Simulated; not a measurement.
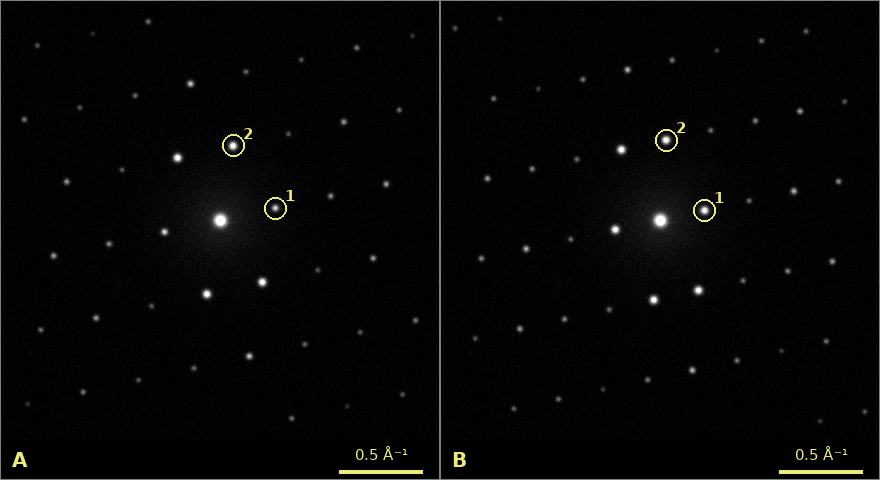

Kinematic electron diffraction patterns (200 kV, B = 0.5 Å², same scale) along [1-10] of the run's own cell, for the start and the end of one relaxation of Be2P with DFT PBE, scalar-relativistic, plane waves, PAW. k mesh 16×16×16. The start is a generated model structure, and the relaxation ends in the nearest stationary point of its symmetry, not necessarily the ground state. Spot 1 is -2 -2 2 and spot 2 is -1 -1 0 in both.

Start structure:

```
Be P
1.0
    -1.67682    1.67682    5.83025
     1.67682   -1.67682    5.83025
     1.67682    1.67682   -5.83025
Be P
4 2
Direct
  0.41650 0.41650 0.00000
  0.16650 0.66650 0.50000
  0.33350 0.83350 0.50000
  0.58350 0.58350 0.00000
  0.00000 0.00000 0.00000
  0.75000 0.25000 0.50000
```

Which pattern belongs to the start structure, and which to the relaxed one?

A is the start: its cell gives d(1) = 2.915 Å, d(2) = 2.197 Å and an angle of 67.9°. B is the relaxed structure, with d(1) = 3.619 Å (+24.2 %), d(2) = 2.062 Å (-6.1 %) and 73.5°.

Name reflections whose intensity changes strongly on relaxation.

2 2 -2 goes from 29 to 90 % of the strongest spot; 7 7 -6 goes from 3.1 to 9.3 % of the strongest spot.

What did the relaxation do to the structure and the energy?

The volume changed by +2.1 % to 11.16 Å³ an atom; with the mean shift removed, the atoms moved by up to 0.20 Å relative to the cell; the space group stayed I4_1/amd (No. 141); the free energy fell by 260 meV an atom. Relaxed cell: a = 7.551 Å, b = 7.551 Å, c = 7.551 Å, α = 156.76°, β = 156.76°, γ = 33.10°.

Time and hardware: the PBE cell relaxation behind this (6 atoms in its input) needed 3.8 min (wall time) on one thread of Arm Neoverse V2, with a peak memory of 0.59 GiB. Command: `dft run input.yaml --threads 1 --pin off --max-ram 2560MiB --backend cpu --events-out ev --progress --plain --runs-dir out`. The host was shared, and the program was a development build.
